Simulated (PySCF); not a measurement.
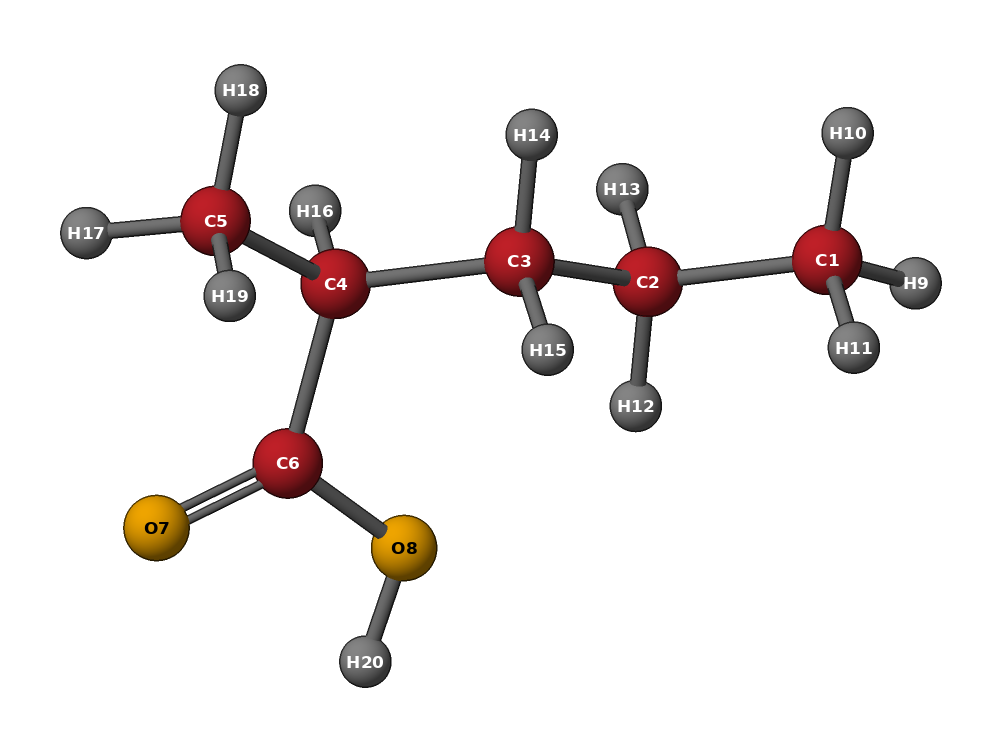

The questions are on isotropic NMR shieldings of the C atoms. Geometry: an image of a reaction path computed with GFN2-xTB, not a minimum. Method: GIAO PBE0/pcSseg-1 NMR shielding, non-relativistic, gas phase (PySCF 2.14.0).

Give the isotropic NMR shieldings of the C atoms atom by atom.

| atom | σ (ppm) |
| --- | --- |
| C1 | 170.0 |
| C2 | 160.0 |
| C3 | 145.9 |
| C4 | 145.3 |
| C5 | 165.8 |
| C6 | 5.7 |

Cost: the PBE0/pcSseg-1 NMR shielding run behind this (20 atoms in its input) took 41 s (wall time) on one thread of Intel Xeon Platinum 8488C, with a peak memory of 0.86 GiB. The host was shared with other jobs.
